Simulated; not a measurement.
InTe (GaSe-type monolayer), computed twice by G0W0.

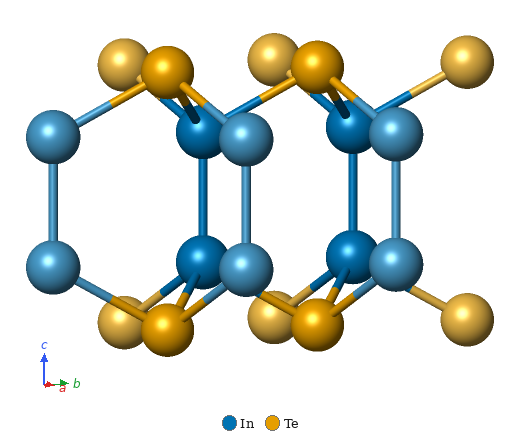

The structure (indium blue, tellurium orange). 1×2×1 cells are drawn. Some periodic images of atoms are drawn too.

The cell holds 4 atoms: 2 In and 2 Te. Cell: a = 4.388 Å, b = 4.388 Å, c = 34.400 Å, α = 90.0°, β = 90.0°, γ = 120.0°. Vacuum lies along c.

```xyz
4
Lattice="4.3876 0.0000 0.0000 -2.1938 3.7998 0.0000 0.0000 0.0000 34.4000" Properties=species:S:1:pos:R:3
In    0.0000    2.5332   18.6111
In    0.0000    2.5332   15.7889
Te    2.1938    1.2666   19.9916
Te    2.1938    1.2666   14.4084
```

The structure was relaxed with PBE. The runs that relaxed it are not among those shown. Spin-orbit coupling is left out unless a run names it.

The first (start PBE, 3×3×1 mesh, 698 empty bands, screening to 66 eV, PAW set soft_1 files; 1 × NVIDIA H100 80GB HBM3 (shared by 6 runs) with 3 threads of AMD EPYC 7R13 (Zen 3), shared host) gave, on its mesh: starting gap 1.38 eV, G0W0 gap 1.87 eV, mean of 1 + 4πα/V (set by the cell height) 3.78, 23 s.

Question: The second changes mesh from 3×3×1 to 6×6×1 and frequency model from contour deformation to plasmon pole. What does it give?

It gave: starting gap 1.36 eV, G0W0 gap 2.51 eV, mean of 1 + 4πα/V (set by the cell height) 2.60, 51 s. The G0W0 gap moves by +0.64 eV, −0.02 eV from the start and +0.66 eV from the correction. Σc changes by +0.001 eV at the valence top and +0.47 eV at the conduction bottom, and Σx − Vxc between them by +0.19 eV.

Limits: not at the basis limit; coarse mesh for a sheet; no spin-orbit coupling.

[Paths, hosts, dates, memory and timing lines, banners, echoed tables and standing remarks are left out of the program output.]

[Logs are printed without paths, hosts, clocks, repeated set-up lines and the standing remarks that a program may print on its own settings, such as how far it seeks lower states.]

[Runs of the session that timed out or met a known fault of the program may be left out.]

[Cells called generated may have been cut or substituted from an entry of the Crystallography Open Database or the Materials Project.]

[Hosts, paths, dates, database ids (printed as entryN), source tags and the programs' standing remarks are cut or masked in the printed files.]
